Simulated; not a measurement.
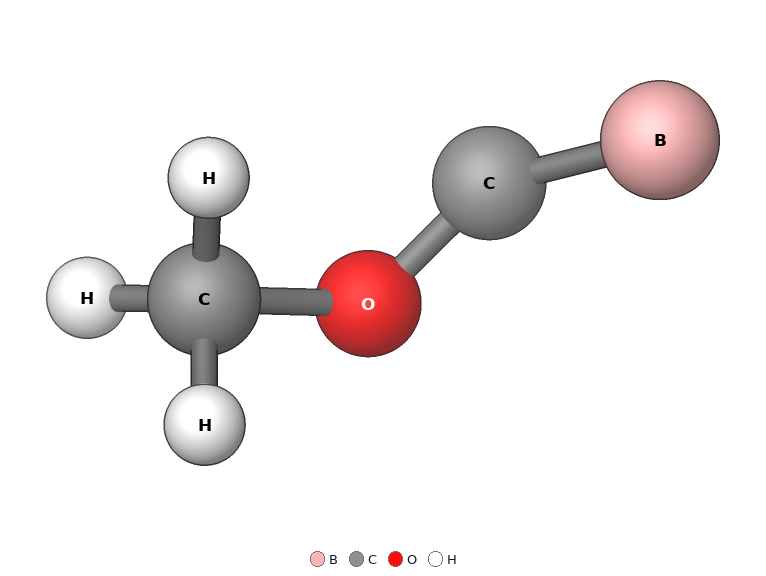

The geometry was computed by an optimisation with PBE0-D4/def2-TZVP. No frequency run is at hand to confirm it as a minimum. Method: RKS B3LYP-D4/def2-TZVPP.

Computed properties:

The species is C2H3BO.
- dispersion correction: −16.7 kJ/mol

Run time: a run of the B3LYP-D4/def2-TZVPP calculation behind this (7 atoms in its input) took 8 s on 2 threads of Intel Xeon at 2.5 GHz. The host was shared, so the time is rough. The program was a development build.
